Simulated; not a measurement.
## Electronic structure of SrBr$_{2}$ in real space

Input file:

```
crystal:
  lattice:
    - [-1.9399977791, 1.9399977791, 7.1687112707]
    - [1.9399977791, -1.9399977791, 7.1687112707]
    - [1.9399977791, 1.9399977791, -7.1687112707]
  atoms:
    - { symbol: Sr, position: [0.0, 0.0, 0.0] }
    - { symbol: Br, position: [0.3796799113, 0.3848345564, 0.0051546451] }
    - { symbol: Br, position: [0.6203200887, 0.6203200887, 0.0] }
basis:
  ecutwfc: 420
  ecutrho_ratio: 4
kpoints:
  mp_grid: { grid: [12, 12, 12] }
hamiltonian:
  xc: pbe
scf:
  occupations: { method: gaussian, width: 0.05 }
output:
  forces: true
  stress: true
  eigenvalues: true
  write_density: true
  write_potential: true
  elf: true
  volumetric_format: npy
```

Launched as:

```sh
dft run input.yaml --threads 2 --pin off --max-ram 2662MiB --backend cpu --events-out ev --progress --plain --runs-dir out
```

Below, planes, directions and counts refer to the conventional cell (a = 14.85 Å, b = 3.88 Å, c = 3.88 Å, α = 90.00°, β = 105.14°, γ = 90.00°).

Space group Cm; started from the MoSi2 prototype, which need not be the ambient phase; changed on purpose from its base cell (atom 2 (Br) moved 0.02 A along x).

Level of theory: DFT PBE, scalar-relativistic, plane waves, PAW.

Core electrons are frozen (PAW), and the valence fields are smoothed inside the atomic spheres.

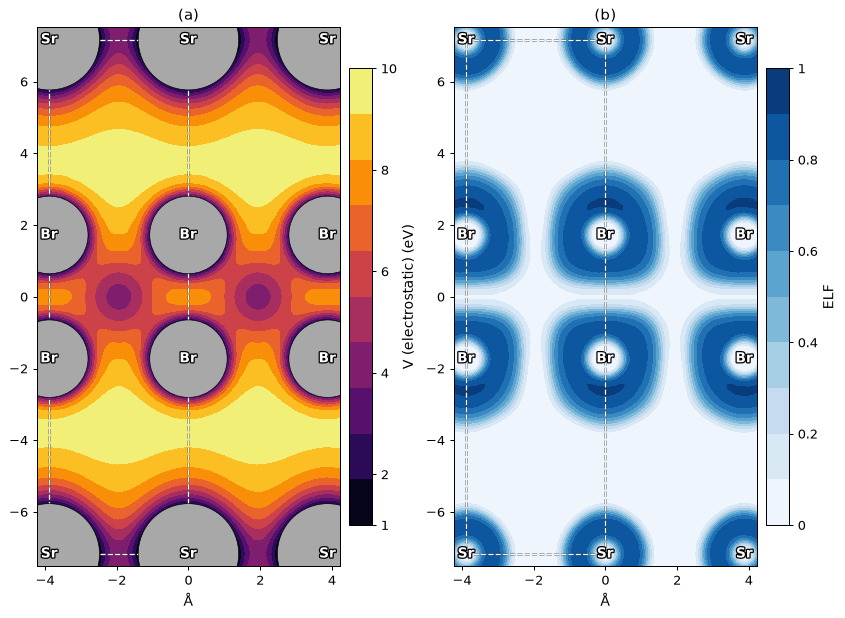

Figure 1. (a) electrostatic potential energy of an electron; (b) electron localisation function on the (101̄) plane of the conventional cell. Grey discs cover the atomic cores in the potential map.

What does the map show?

Atoms in the plane: Sr and Br.
The features right at Sr lie inside the PAW spheres, where the map follows smoothed inner orbitals and isn't to be read closely.
Outside the cores the potential energy rises away from the atoms and is highest about 2.7 Å from the nearest atoms; its zero is arbitrary.

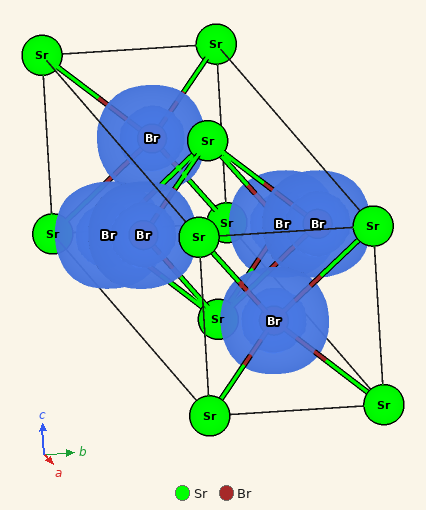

Figure 2. Isosurface of the electron localisation function at 0.8 (blue), seen slightly off an axis. Core shells and regions of very low density are left out. Sticks mark near contacts.

Where are the electrons localised?

The surface consists of four regions wrapped around Br (the valence shell of each), counted in one cell of 6 atoms. Regions shared between cells count once.


Sr–Br (3.23 Å): the ELF is about 0.20 at the midpoint and 0.05 at its lowest between the atoms; an ionic contact with no shared pair.

Does the calculation make it a metal, or give it a gap?

It is gapped, with a Kohn–Sham gap of 3.2 eV on the k-point mesh, an upper bound to the gap of this method.

Run time: the PBE single point behind this (3 atoms in its input) took 78 s of wall time on 2 threads of Arm Neoverse V1, with a peak memory of 1 GiB. The host was shared with other jobs. The program was a development build.
